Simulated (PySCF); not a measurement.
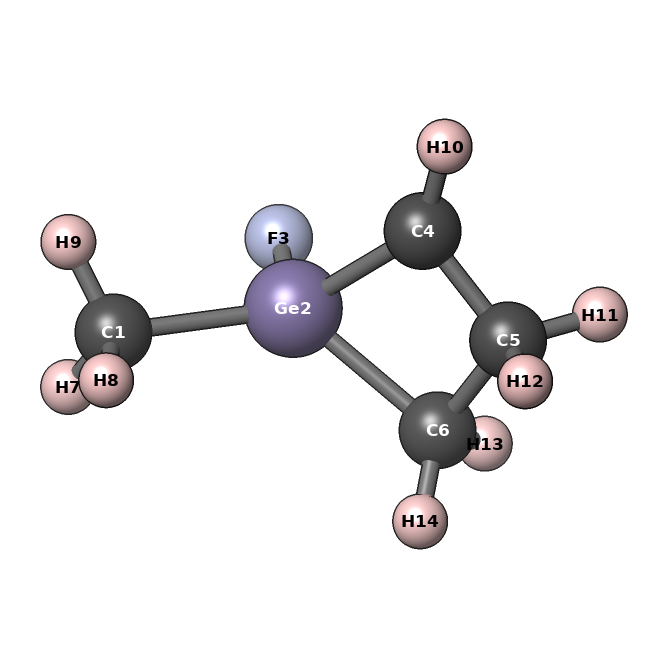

State: neutral, doublet. The computed structure is the end point of a GFN2-xTB optimisation. No frequency run is at hand to confirm it as a minimum. Level of theory: UKS B3LYP, def2-TZVP-core on Ge, pcH-1 on C F H, non-relativistic (PySCF 2.14.0).

Give the isotropic hyperfine couplings (Fermi-contact term alone) of C1, F3, C4, C5, C6, H7, H8, H9, H10, H11, H12, H13, H14.

```csv
atom,isotope,a_iso (MHz)
C1,13C,7.0
F3,19F,70.3
C4,13C,91.7
C5,13C,−31.6
C6,13C,−1.0
H7,1H,1.9
H8,1H,0.1
H9,1H,0.1
H10,1H,−55.1
H11,1H,120.9
H12,1H,130.9
H13,1H,−3.4
H14,1H,−1.8
```

The geometry is semi-empirical. Around Ge such bond lengths and angles can be off by a tenth of an ångström or more and by several degrees, and values that hang on the shape move with them.

The PySCF run behind this (14 atoms in its input) took 4.1 min on one thread of Arm Neoverse N1, with a peak memory of 1.1 GiB. The host was shared with other jobs, which can slow a run.
